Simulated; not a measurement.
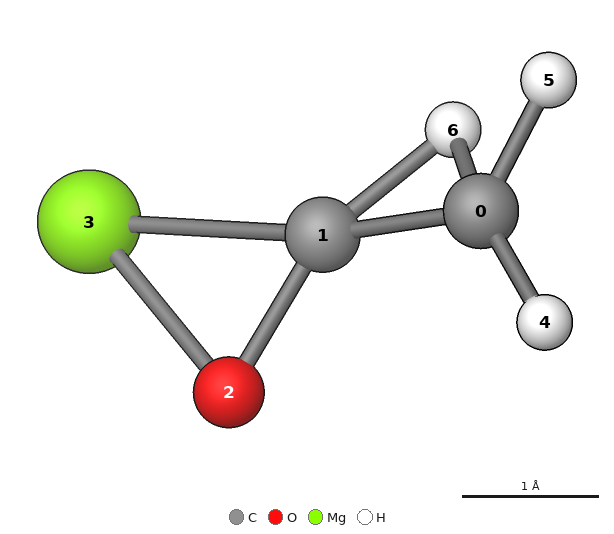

The structure as it stands in the input. Atoms are numbered from 0, in the order of the input.

Input:

```yaml
crystal:
  periodic: [false, false, false]
  atoms:
    - {symbol: C, position_ang: [0.583155, -0.040953, 1.420429]}
    - {symbol: C, position_ang: [0.069354, -0.004110, 0.173571]}
    - {symbol: O, position_ang: [-1.102799, 0.580147, -0.157017]}
    - {symbol: Mg, position_ang: [-0.398985, -0.136747, -1.800174]}
    - {symbol: H, position_ang: [0.059387, 0.417754, 2.265876]}
    - {symbol: H, position_ang: [1.532692, -0.529693, 1.610441]}
    - {symbol: H, position_ang: [0.826961, -0.817098, 0.740902]}
basis:
  gaussian: {orbitals: def2-SVPD}
total_charge: -1
hamiltonian: {xc: pbe, dispersion: d4}
relax: {f_tol: 0.03, max_steps: 250}
```

Command:

```sh
dft run in.yaml --threads 2 --pin off --events-out ev --progress --plain --max-ram 4352MiB
```

What the program printed (its end):

```
mean field -9600.97091834 eV, -352.8291734771 hartree, gradient 1.9e-5 eV, S^2 0.000000; 3 other end points of the search recorded, 0 dependent functions left out
the calculation of the forces begins
reference -9600.97097389 eV, -352.8291755186 hartree; 18, 18 occupied and 90, 90 virtual orbitals, 923 factors
Total energy: -9601.13776156 eV, -352.8353048524 hartree
Atom 0 at     0.566127    -0.261037     1.319105 Å, force     0.017353    -0.001009     0.000614 eV/Å
Atom 1 at    -0.206439     0.198847     0.072297 Å, force    -0.020637     0.001851    -0.006581 eV/Å
Atom 2 at    -1.179711     0.951865     0.261494 Å, force     0.007843    -0.002400    -0.003656 eV/Å
Atom 3 at     0.046409    -0.238911    -2.226388 Å, force     0.000614     0.002792     0.008008 eV/Å
Atom 4 at     0.146182     0.149316     2.268112 Å, force    -0.004332     0.000081    -0.002571 eV/Å
Atom 5 at     1.630493     0.041716     1.210005 Å, force    -0.001181    -0.003526     0.002724 eV/Å
Atom 6 at     0.566704    -1.372496     1.349403 Å, force     0.000339     0.002211     0.001463 eV/Å
Dipole moment:     0.212242     0.012180     1.608108 e Å
```

The run behind this (7 atoms in its input) took 49 s of wall time on 2 threads of Arm Neoverse V1. The host was shared with other jobs. The program was a development build.
